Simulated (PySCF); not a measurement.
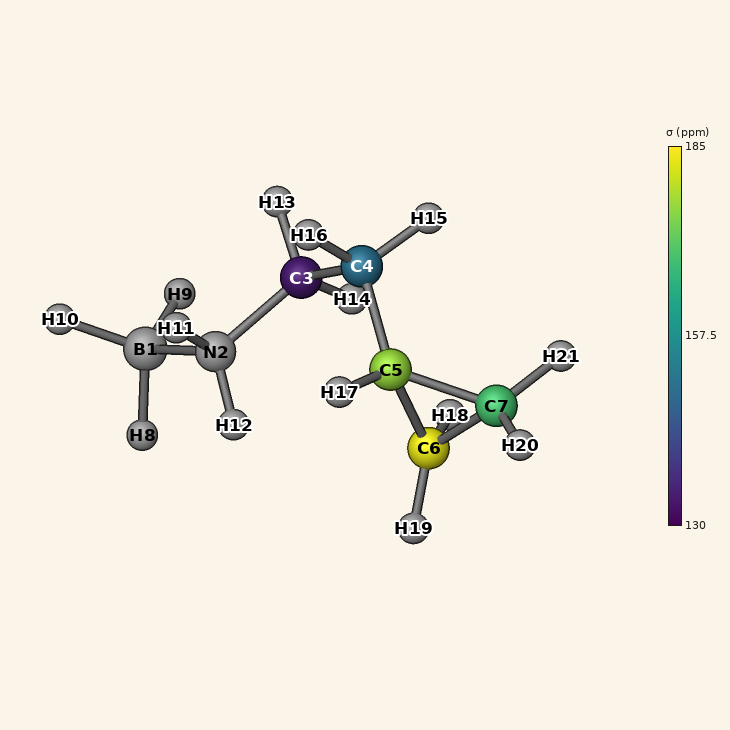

Atoms are coloured by their isotropic NMR shieldings (C only, the others grey). Geometry: a frame of a GFN2-xTB molecular-dynamics simulation, not a minimum. Method: GIAO PBE0/pcSseg-1 NMR shielding, non-relativistic, gas phase (PySCF 2.14.0).

Which C atom is the most shielded (lowest chemical shift)?

C6 (182.9 ppm).

Which C atom is the least shielded (highest chemical shift)?

C3 (134.2 ppm).

How wide is the range of C shifts?

48.7 ppm.

List the isotropic NMR shieldings of the C atoms.

```tsv
atom	σ (ppm)
C3	134.2
C4	150.3
C5	176.5
C6	182.9
C7	169.0
```

The PBE0/pcSseg-1 NMR shielding run behind this (21 atoms in its input) took 88 s (wall time) on one thread (processor not recorded).
